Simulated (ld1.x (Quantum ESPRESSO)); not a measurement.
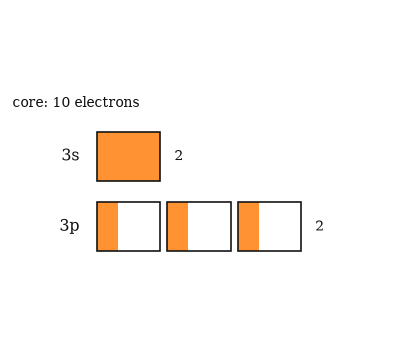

Fig. 1: The valence shells of the reference configuration: a box for each of the 2l + 1 orbitals, shaded by the share of the shell that is filled, with the electron count at the right.

## Run report: Si, pseudopotential generation

Silicon (Si, Z = 14), core [Ne], reference valence 3s2 3p2, valence charge 4. Level asked for: RRKJ potential, PBEsol, scalar-relativistic, made with ld1.x (Quantum ESPRESSO) 7.5.

## Input
```
 &input
   title='Si', zed=14., rel=1, dft='PBESOL', iswitch=3,
   config='[Ne] 3s2 3p2',
   nld=2, rlderiv=1.85, eminld=-3.0, emaxld=5.0, deld=0.02
 /
 &inputp
   pseudotype=2, tm=.false., lloc=-1, rcloc=1.30,
   nlcc=.true.,
   file_pseudopw='Si.UPF', file_wfcaegen='ae.wfc', file_wfcncgen='nc.wfc', file_beta='beta', file_chi='chi'
 /
2
3S  1  0   2.00   0.00  1.30  1.30  0.0
3P  2  1   2.00   0.00  1.70  1.70  0.0
 &test
   configts(1)='3s2 3p2'
 /
```

Launched with:
```bash
ld1.x < Si.in > Si.out
```

## The program's output
```
     Program LD1 v.7.5
     --------------------------- All-electron run ----------------------------

     Si
     scalar relativistic calculation

     atomic number is 14.00
     dft =PBESOL   lsd =0 sic =0 latt =0  beta=0.20 tr2=1.0E-14
     Exchange-correlation= PBESOL
                           (   1   4  10   8   0   0   0)
     mesh =1141 r(mesh) = 100.57892 a.u. xmin = -7.00 dx = 0.01250
     1 Ry =  13.60569312 eV, c = 137.03599908

     n l     nl                  e(Ry)          e(Ha)          e(eV)
     1 0     1S 1( 2.00)      -130.9990       -65.4995     -1782.3324
     2 0     2S 1( 2.00)       -10.2257        -5.1129      -139.1279
     2 1     2P 1( 6.00)        -7.0136        -3.5068       -95.4248
     3 0     3S 1( 2.00)        -0.7915        -0.3957       -10.7685
     3 1     3P 1( 2.00)        -0.2982        -0.1491        -4.0571

     final scf error:  6.2E-15 reached in  20 iterations

     Etot =    -578.597829 Ry,    -289.298915 Ha,   -7872.224505 eV

     Ekin =     579.894884 Ry,     289.947442 Ha,    7889.871831 eV
     Encl =   -1382.421929 Ry,    -691.210964 Ha,  -18808.808532 eV
     Eh   =     264.113140 Ry,     132.056570 Ha,    3593.442338 eV
     Exc  =     -40.183924 Ry,     -20.091962 Ha,    -546.730142 eV

     normalization and overlap integrals

     s(1S/1S) =  1.000000  <r> =   0.1114  <r2> =    0.0167  r(max) =   0.0723
     s(2S/2S) =  1.000000  <r> =   0.5688  <r2> =    0.3868  r(max) =   0.4543
     s(2P/2P) =  1.000000  <r> =   0.5380  <r2> =    0.3655  r(max) =   0.3861
     s(3S/3S) =  1.000000  <r> =   2.1657  <r2> =    5.4671  r(max) =   1.7967
     s(3P/3P) =  1.000000  <r> =   2.7905  <r2> =    9.3722  r(max) =   2.1672

     ------------------------ End of All-electron run ------------------------

     --------------------- Generating NC pseudopotential ---------------------

      Generating local potential from pseudized AE potential:
      Matching radius rcloc =   1.3000

      Local pseudo, rcloc= 1.298 Estimated cut-off energy=    13.96 Ry

      Computing core charge for nlcc:

       r > 1.13 : true rho core
       r < 1.13 : rho core = a sin(br)/r    a=   2.80  b=   2.40

      Integrated core pseudo-charge :   1.68
     Message from routine compute phi:
     negative determinant

      ld=   0.960464 f2ae -1.561731 faenor  0.123544
           0        1142        1141   100.57891772890692

 %%%%%%%%%%%%%%%%%%%%%%%%%%%%%%%%%%%%%%%%%%%%%%%%%%%%%%%%%%%%%%%%%%%%%%%%%%%%%%
     Error in routine compute_chi (1):
     n is too large
 %%%%%%%%%%%%%%%%%%%%%%%%%%%%%%%%%%%%%%%%%%%%%%%%%%%%%%%%%%%%%%%%%%%%%%%%%%%%%%

     stopping ...
```

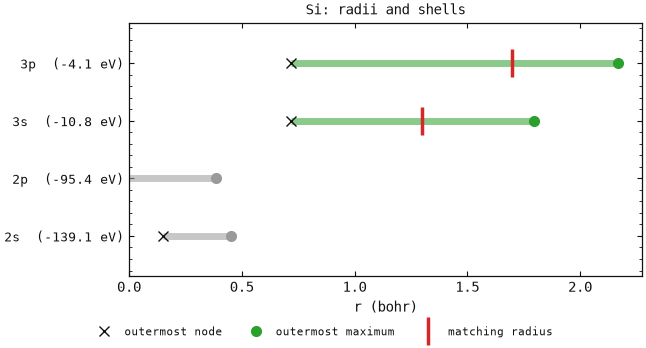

Fig. 2: Outer shells of the all-electron reference atom: each bar runs from the outermost node (or the nucleus) to the outermost maximum of u(r); the tick is the radius chosen for the pseudo-wave. Shells without a tick have no pseudo-wave of their own. Levels, nodes and maxima are from ld1.x, scalar-relativistic.

- Radii against the shells: 3s: 1.30 bohr, between node and maximum; 3p: 1.70 bohr, between node and maximum.

## What the run reported

```tsv
quantity	value
outcome	ended with an error
hardware	1 CPU thread, shared host
```

## What went wrong

The generator stopped with the message “compute_chi: n is too large”. In words: the routine that builds χ = (ε − T − V_loc)φ ran off the radial mesh.

Cost: the run behind this lasted 0.07 s of wall time on one thread (processor not recorded).
